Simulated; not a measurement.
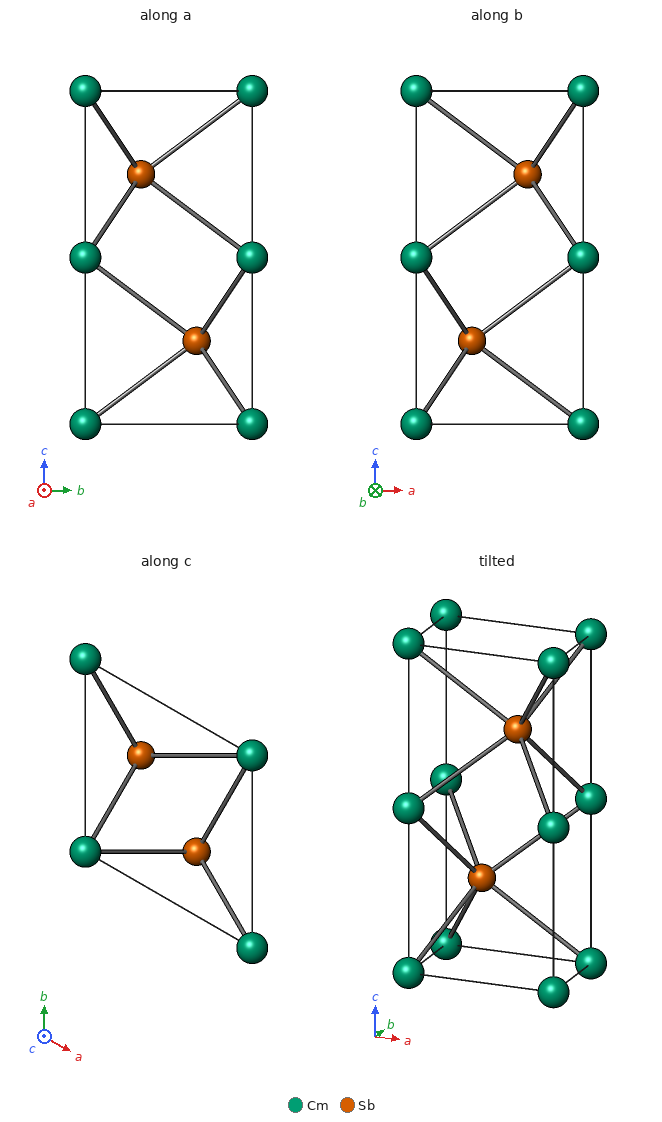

Crystal structure, ball-and-stick style, seen along the a axis, along the b axis, along the c axis and slightly off an axis. Thin lines show the conventional unit cell, with boundary atoms drawn in all their periodic places.

Lattice parameters: a = 4.407 Å, b = 4.407 Å, c = 7.620 Å, α = 90.00°, β = 90.00°, γ = 120.00°. Put a along x and b in the xy plane.

Q: Record the structure as a POSCAR file.

A:
```
Cm Sb
1.0
     4.407    0.000    0.000
    -2.204    3.817    0.000
     0.000    0.000    7.620
Cm Sb
2 2
Direct
  0.0000 0.0000 0.0000
  0.0000 0.0000 0.5000
  0.3333 0.6667 0.2500
  0.6667 0.3333 0.7500
```

Provenance: a structure type filled with these elements by a generator (whether the compound takes this form wasn't checked). It was relaxed with DFT PBEsol, scalar-relativistic, plane waves, PAW under a constraint or pressure on the cell, so some stress remains.

Timing: the PBEsol fixed-volume relaxation behind this (4 atoms in its input) took 20 s of wall time on 4 threads (processor not recorded). The program was a development build.
